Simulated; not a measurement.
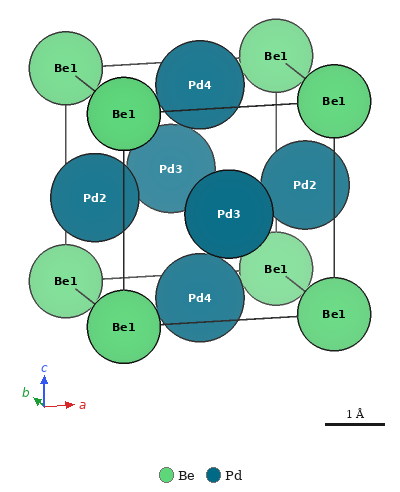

Figure 1. The input geometry (spheres-only view of the cell of the calculation, seen slightly off an axis; atoms are numbered from 1 in the order of the input).

## Geometry relaxation of BePd$_{3}$ (part 1 of 2)

The run: geometry relaxation of BePd$_{3}$ (Pm-3m, 4 atoms in the cell). Method and program: DFT PBE, scalar-relativistic, plane waves, PAW, no spin polarisation.

The structure was made by swapping elements on the sites of another compound; it need not be a known phase. It belongs to a series of runs on one base structure; here: Cu3Au (L1_2) type (Pm-3m, No. 221). Figures and captions count atoms from 1; the log counts them from 0 in places.

Input:
```yaml
crystal:
  lattice:
    - [3.7319012922, 0.0, 0.0]
    - [0.0, 3.7319012922, 0.0]
    - [0.0, 0.0, 3.7319012922]
  atoms:
    - { symbol: Be, position: [0.0, 0.0, 0.0] }
    - { symbol: Pd, position: [0.0, 0.5, 0.5] }
    - { symbol: Pd, position: [0.5, 0.0, 0.5] }
    - { symbol: Pd, position: [0.5, 0.5, 0.0] }
basis:
  ecutwfc: 420
kpoints:
  mp_grid: { grid: [6, 6, 6] }
hamiltonian:
  xc: pbe
scf:
  occupations: { method: gaussian, width: 0.1 }
  lower_state_search: "off"
output:
  forces: true
  stress: true
  eigenvalues: true
relax:
  adjacent_minimum: "off"
  f_tol: 0.04
  max_steps: 70
  cell: { stress_tol: 0.4 }
```

Hardware: 1 thread of Arm Neoverse V1, 24 GiB of memory available, shared host.

Command:
```bash
dft run input.yaml --threads 1 --pin off --max-ram 2560MiB --backend cpu --events-out ev --progress --plain --runs-dir out
```

Log:
```
Engine: dft, aarch64-unknown-linux-gnu
Pseudopotentials: kind: paw
Pseudopotential: Be, paw, valence charge 2, recommended cutoff 420 eV (normal), Be.paw
Pseudopotential: Pd, paw, valence charge 18, recommended cutoff 420 eV (normal), Pd.paw
Functional definition: PBE
  parameter kappa = 0.804
  parameter beta = 0.06672455060314922
  exchange = pbe_x(kappa = kappa, mu = beta*pi^2/3)
  correlation = pbe_c(beta = beta)
Crystal: 4 atoms, lattice volume = 51.975 Å³
Basis set: ecut = 420 eV, 1021 PW (Γ), exchange–correlation on 50×50×50 points (8 copies of the dense FFT grid, shifted against one another)
Bands: 34, of which v1, the nominal top of the filled ones, is band 28 counted from 1 (27 counted from 0)
Symmetry: 48 space group operations
Space group: Pm-3m (ITA 221), of the structure as read, at distance tolerance 3.7e-5 Å
k-points: 20 of 216
Non-local potential: Be, projectors of the file, l = 0: 2, l = 1: 2, l = 2: 1
Non-local potential: Pd, projectors of the file, l = 0: 2, l = 1: 2, l = 2: 2, l = 3: 1
PAW form: soft (Blöchl's): semilocal exchange-correlation on the pseudo side does not see the compensation charge
PAW one-centre angular grid: Be, 110 points (default); XC on 64 Gauss nodes
PAW one-centre angular grid: Pd, 590 points (default); XC on 64 Gauss nodes
Initial density: superposition of atomic densities (neutral atoms: chi_scale 0, normalization atom), corrected by the library's trained network
Initial wavefunctions: pseudopotential atomic-orbital guess
Functional: x = pbe(κ = 0.804, μ = 0.2195149727645171), c = pbe(β = 0.06672455060314922)
SCF iter   1: F=—  HF=-21011.800666 eV  |F-HF|=—  |Δ(HF+E_count)|=         —  Δρ=4.71e-3  dr2=7.70e-3  ethr=1.77e-3  ⟨swp⟩=5.5  Hψ=2776  notcnv=0  defer=1
preconditioner: auto → Kerker (q_TF=auto, 2.762 Å⁻¹)  [metal: Δε(μ)=0.016 eV  Ē_g=8.244 eV  σ=0.100 eV  W_gap=0.09  n_scr=18 (ndim 8)  ℏωp=29.1 eV  f_vac=0.000  D(μ)=5.52/eV (n_scr^D=80)]
SCF iter   2: F=—  HF=-21011.800024 eV  |F-HF|=—  |Δ(HF+E_count)|=   6.42e-4  Δρ=2.75e-3  dr2=3.92e-3  ethr=1.38e-5  ⟨swp⟩=1.1  Hψ=843  notcnv=0  defer=1
SCF iter   3: F=—  HF=-21011.799289 eV  |F-HF|=—  |Δ(HF+E_count)|=   7.36e-4  Δρ=7.31e-4  dr2=1.57e-4  ethr=7.00e-6  ⟨swp⟩=2.0  Hψ=883  notcnv=0  defer=1
SCF iter   4: F=—  HF=-21011.799267 eV  |F-HF|=—  |Δ(HF+E_count)|=   2.19e-5  Δρ=2.46e-4  dr2=7.43e-5  ethr=2.80e-7  ⟨swp⟩=2.0  Hψ=953  notcnv=0  defer=1
SCF iter   5: F=—  HF=-21011.799439 eV  |F-HF|=—  |Δ(HF+E_count)|=   1.72e-4  Δρ=9.03e-5  dr2=1.04e-5  ethr=1.33e-7  ⟨swp⟩=1.4  Hψ=675  notcnv=0  defer=1
SCF iter   6: F=—  HF=-21011.799436 eV  |F-HF|=—  |Δ(HF+E_count)|=   2.66e-6  Δρ=3.63e-5  dr2=1.28e-6  ethr=1.86e-8  ⟨swp⟩=1.9  Hψ=798  notcnv=0  defer=1
SCF iter   7: F=-21011.799436 eV  HF=-21011.799436 eV  |F-HF|=6.72e-9  |Δ(HF+E_count)|=   2.89e-7  Δρ=3.90e-6  dr2=1.09e-8  ethr=1.79e-10  ⟨swp⟩=5.8  Hψ=2683  notcnv=0
SCF 1 converged in 7 iterations: F = -21011.799436 eV  dr2 = 1.09e-8
  greatest PAW one-centre occupation: 0.999 electrons in one spin orbital (limit 2), on the Pd atom at site 3 (counted from 0), in its partial waves of l = 0
relax step   1: F+E_penalty+E_count = -21011.79943614 eV  Δ(F+E_penalty+E_count) = +0.000e0 eV  max|allowed force component| = 2.338e-28 eV/Å  Δτ_max = 0.0000 Å  P = +12.688 GPa  Ω = 51.975 Å³  (7 SCF iters, dr2 threshold 1.00e-7 eV, accepted)
Crystal: 4 atoms, lattice volume = 57.201 Å³
Basis set: ecut = 420 eV, 1141 PW (Γ), exchange–correlation on 50×50×50 points (8 copies of the dense FFT grid, shifted against one another)
Initial density: handed on by an earlier stage of this run
Initial wavefunctions: those handed on with the density
iter 1 solved again at ethr=6.32e-4 eV; its pass at ethr=3.10e-3 eV (dr2=3.54e-1 eV) is discarded
SCF iter   1: F=—  HF=-21011.973405 eV  |F-HF|=—  |Δ(HF+E_count)|=         —  Δρ=1.91e-2  dr2=3.56e-1  ethr=6.32e-4  ⟨swp⟩=1.0  Hψ=3159  notcnv=0
preconditioner: auto → Kerker (q_TF=auto, 2.719 Å⁻¹)  [metal: Δε(μ)=0.009 eV  Ē_g=7.780 eV  σ=0.100 eV  W_gap=0.05  n_scr=18 (ndim 8)  ℏωp=27.8 eV  f_vac=0.000  D(μ)=5.81/eV (n_scr^D=80)]
SCF iter   2: F=—  HF=-21011.923253 eV  |F-HF|=—  |Δ(HF+E_count)|=   5.02e-2  Δρ=9.61e-3  dr2=1.05e-1  ethr=6.32e-4  ⟨swp⟩=2.0  Hψ=731  notcnv=0
SCF iter   3: F=—  HF=-21011.901078 eV  |F-HF|=—  |Δ(HF+E_count)|=   2.22e-2  Δρ=2.12e-3  dr2=6.52e-3  ethr=1.88e-4  ⟨swp⟩=2.0  Hψ=810  notcnv=0
SCF iter   4: F=—  HF=-21011.899455 eV  |F-HF|=—  |Δ(HF+E_count)|=   1.62e-3  Δρ=5.36e-4  dr2=1.94e-4  ethr=1.16e-5  ⟨swp⟩=1.2  Hψ=857  notcnv=0  defer=1
SCF iter   5: F=—  HF=-21011.899774 eV  |F-HF|=—  |Δ(HF+E_count)|=   3.18e-4  Δρ=1.04e-4  dr2=4.29e-6  ethr=3.46e-7  ⟨swp⟩=2.0  Hψ=944  notcnv=0  defer=1
SCF iter   6: F=-21011.899774 eV  HF=-21011.899774 eV  |F-HF|=1.04e-8  |Δ(HF+E_count)|=   6.02e-7  Δρ=2.17e-5  dr2=2.29e-7  ethr=7.14e-10  ⟨swp⟩=6.6  Hψ=2758  notcnv=0
SCF 2 converged in 6 iterations: F = -21011.899774 eV  dr2 = 2.29e-7
  greatest PAW one-centre occupation: 0.999 electrons in one spin orbital (limit 2), on the Pd atom at site 2 (counted from 0), in its partial waves of l = 0
relax step   2: F+E_penalty+E_count = -21011.89977444 eV  Δ(F+E_penalty+E_count) = -1.003e-1 eV  max|allowed force component| = 2.289e-29 eV/Å  Δτ_max = 0.0000 Å  P = -4.740 GPa  Ω = 57.201 Å³  energy of the carried Pulay correction = -2.340e-3 eV  (6 SCF iters, dr2 threshold 4.00e-7 eV, accepted)
Crystal: 4 atoms, lattice volume = 55.678 Å³
Basis set: ecut = 420 eV, 1045 PW (Γ), exchange–correlation on 50×50×50 points (8 copies of the dense FFT grid, shifted against one another)
iter 1 solved again at ethr=4.86e-5 eV; its pass at ethr=3.10e-3 eV (dr2=2.72e-2 eV) is discarded
SCF iter   1: F=—  HF=-21011.931618 eV  |F-HF|=—  |Δ(HF+E_count)|=         —  Δρ=5.27e-3  dr2=2.49e-2  ethr=4.86e-5  ⟨swp⟩=1.0  Hψ=2943  notcnv=0
preconditioner: auto → Kerker (q_TF=auto, 2.731 Å⁻¹)  [metal: Δε(μ)=0.035 eV  Ē_g=7.755 eV  σ=0.100 eV  W_gap=0.19  n_scr=18 (ndim 8)  ℏωp=28.2 eV  f_vac=0.000  D(μ)=6.08/eV (n_scr^D=80)]
SCF iter   2: F=—  HF=-21011.927993 eV  |F-HF|=—  |Δ(HF+E_count)|=   3.62e-3  Δρ=2.66e-3  dr2=7.45e-3  ethr=4.45e-5  ⟨swp⟩=1.0  Hψ=680  notcnv=0
SCF iter   3: F=—  HF=-21011.926370 eV  |F-HF|=—  |Δ(HF+E_count)|=   1.62e-3  Δρ=5.90e-4  dr2=4.86e-4  ethr=1.33e-5  ⟨swp⟩=1.4  Hψ=705  notcnv=0
SCF iter   4: F=—  HF=-21011.926248 eV  |F-HF|=—  |Δ(HF+E_count)|=   1.22e-4  Δρ=1.61e-4  dr2=1.63e-5  ethr=8.68e-7  ⟨swp⟩=1.9  Hψ=851  notcnv=0
SCF iter   5: F=—  HF=-21011.926557 eV  |F-HF|=—  |Δ(HF+E_count)|=   3.08e-4  Δρ=2.88e-5  dr2=2.99e-7  ethr=7.14e-10  ⟨swp⟩=3.9  Hψ=3091  notcnv=0
SCF iter   6: F=-21011.926557 eV  HF=-21011.926557 eV  |F-HF|=1.53e-9  |Δ(HF+E_count)|=   3.98e-8  Δρ=5.10e-6  dr2=1.38e-8  ethr=5.35e-10  ⟨swp⟩=2.0  Hψ=2193  notcnv=0
SCF 3 converged in 6 iterations: F = -21011.926557 eV  dr2 = 1.38e-8
  greatest PAW one-centre occupation: 0.999 electrons in one spin orbital (limit 2), on the Pd atom at site 1 (counted from 0), in its partial waves of l = 0
relax step   3: F+E_penalty+E_count = -21011.92655664 eV  Δ(F+E_penalty+E_count) = -2.678e-2 eV  max|allowed force component| = 1.639e-29 eV/Å  Δτ_max = 0.0000 Å  P = -0.645 GPa  Ω = 55.678 Å³  energy of the carried Pulay correction = -1.682e-3 eV  (6 SCF iters, dr2 threshold 4.00e-7 eV, accepted)
Crystal: 4 atoms, lattice volume = 55.463 Å³
iter 1 solved again at ethr=7.84e-7 eV; its pass at ethr=3.10e-3 eV (dr2=4.39e-4 eV) is discarded
SCF iter   1: F=—  HF=-21011.926896 eV  |F-HF|=—  |Δ(HF+E_count)|=         —  Δρ=7.47e-4  dr2=5.05e-4  ethr=7.84e-7  ⟨swp⟩=2.9  Hψ=2945  notcnv=0
preconditioner: auto → Kerker (q_TF=auto, 2.733 Å⁻¹)  [metal: Δε(μ)=0.044 eV  Ē_g=7.819 eV  σ=0.100 eV  W_gap=0.24  n_scr=18 (ndim 8)  ℏωp=28.2 eV  f_vac=0.000  D(μ)=6.01/eV (n_scr^D=80)]
SCF iter   2: F=—  HF=-21011.926828 eV  |F-HF|=—  |Δ(HF+E_count)|=   6.80e-5  Δρ=3.81e-4  dr2=1.54e-4  ethr=7.84e-7  ⟨swp⟩=1.0  Hψ=680  notcnv=0
SCF iter   3: F=—  HF=-21011.927094 eV  |F-HF|=—  |Δ(HF+E_count)|=   2.67e-4  Δρ=8.48e-5  dr2=1.01e-5  ethr=2.75e-7  ⟨swp⟩=1.4  Hψ=706  notcnv=0
iter 4 did not close the SCF: its close was put off for the readings that it lacked (scf_convergence_deferred on its scf_iter line)
SCF iter   4: F=-21011.927092 eV  HF=-21011.927092 eV  |F-HF|=1.87e-7  |Δ(HF+E_count)|=   2.68e-6  Δρ=2.38e-5  dr2=3.57e-7  ethr=1.81e-8  ⟨swp⟩=1.9  Hψ=832  notcnv=0
iter 5 did not close the SCF: its close was put off for the readings that it lacked (scf_convergence_deferred on its scf_iter line)
SCF iter   5: F=-21011.927092 eV  HF=-21011.927092 eV  |F-HF|=2.47e-10  |Δ(HF+E_count)|=   9.25e-8  Δρ=4.36e-6  dr2=7.26e-9  ethr=6.38e-10  ⟨swp⟩=2.0  Hψ=956  notcnv=0
SCF iter   6: F=-21011.927092 eV  HF=-21011.927092 eV  |F-HF|=3.64e-12  |Δ(HF+E_count)|=  6.04e-10  Δρ=7.72e-7  dr2=2.74e-10  ethr=1.30e-11  ⟨swp⟩=1.2  Hψ=1800  notcnv=0
SCF 4 converged in 6 iterations: F = -21011.927092 eV  dr2 = 2.74e-10
relax step   4: F+E_penalty+E_count = -21011.92709169 eV  Δ(F+E_penalty+E_count) = -5.351e-4 eV  max|allowed force component| = 6.870e-30 eV/Å  Δτ_max = 0.0000 Å  P = -0.010 GPa  Ω = 55.463 Å³  energy of the carried Pulay correction = -1.587e-3 eV  (6 SCF iters, dr2 threshold 4.00e-7 eV, accepted)
Basis set: ecut = 420 eV, 1045 PW (Γ), exchange–correlation on 54×54×54 points (8 copies of the dense FFT grid, shifted against one another)
Initial wavefunctions: pseudopotential atomic-orbital guess (no wavefunctions were taken with the density)
iter 1 solved again at ethr=3.30e-7 eV; its pass at ethr=3.10e-3 eV (dr2=1.85e-4 eV) is discarded
SCF iter   1: F=—  HF=-21011.928228 eV  |F-HF|=—  |Δ(HF+E_count)|=         —  Δρ=2.66e-4  dr2=2.03e-6  ethr=3.30e-7  ⟨swp⟩=2.5  Hψ=4125  notcnv=0
preconditioner: auto → Kerker (q_TF=auto, 2.733 Å⁻¹)  [metal: Δε(μ)=0.044 eV  Ē_g=7.824 eV  σ=0.100 eV  W_gap=0.24  n_scr=18 (ndim 8)  ℏωp=28.2 eV  f_vac=0.000  D(μ)=6.00/eV (n_scr^D=80)]
SCF iter   2: F=—  HF=-21011.928250 eV  |F-HF|=—  |Δ(HF+E_count)|=   2.15e-5  Δρ=1.35e-4  dr2=4.93e-7  ethr=3.62e-9  ⟨swp⟩=2.4  Hψ=1196  notcnv=0
SCF iter   3: F=—  HF=-21011.928272 eV  |F-HF|=—  |Δ(HF+E_count)|=   2.18e-5  Δρ=1.51e-5  dr2=1.01e-8  ethr=8.81e-10  ⟨swp⟩=2.7  Hψ=1213  notcnv=0
iter 4 did not close the SCF: its close was put off for the readings that it lacked (scf_convergence_deferred on its scf_iter line)
SCF iter   4: F=-21011.928272 eV  HF=-21011.928272 eV  |F-HF|=5.09e-11  |Δ(HF+E_count)|=   2.37e-7  Δρ=1.43e-6  dr2=7.81e-10  ethr=1.79e-11  ⟨swp⟩=2.2  Hψ=1014  notcnv=0
iter 5 did not close the SCF: its close was put off for the readings that it lacked (scf_convergence_deferred on its scf_iter line)
SCF iter   5: F=-21011.928272 eV  HF=-21011.928272 eV  |F-HF|=5.46e-11  |Δ(HF+E_count)|=  1.38e-10  Δρ=2.91e-7  dr2=9.20e-11  ethr=1.39e-12  ⟨swp⟩=2.8  Hψ=1146  notcnv=0
SCF iter   6: F=-21011.928272 eV  HF=-21011.928272 eV  |F-HF|=3.64e-12  |Δ(HF+E_count)|=  2.18e-11  Δρ=6.21e-8  dr2=3.58e-12  ethr=1.00e-12  ⟨swp⟩=1.9  Hψ=1696  notcnv=0
SCF 5 converged in 6 iterations: F = -21011.928272 eV  dr2 = 3.58e-12
relax step   5: F+E_penalty+E_count = -21011.92827188 eV  Δ(F+E_penalty+E_count) = -1.180e-3 eV  max|allowed force component| = 5.459e-30 eV/Å  Δτ_max = 0.0000 Å  P = -0.040 GPa  Ω = 55.463 Å³  stress off target by 3.96e-2 GPa  SCF on the basis re-selected at this cell (its energy is not comparable with the rows above)  (6 SCF iters)
```

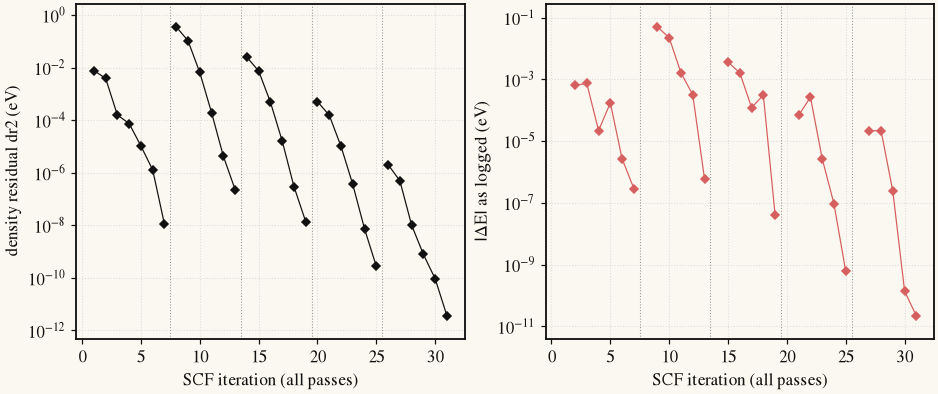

Figure 2. Convergence of the self-consistent field: density residual dr2 and size of the energy change against the SCF iteration. The dotted lines part the SCF passes of the relaxation: geometry steps, rejected trials and re-solves on a re-selected basis. The 5 passes take 6 to 7 iterations each, 31 in all.

Run time: the PBE cell relaxation behind this (4 atoms in its input) needed 11 s of wall time on one thread of Arm Neoverse V1. The machine was shared, so the time is rough. The program was a development build.
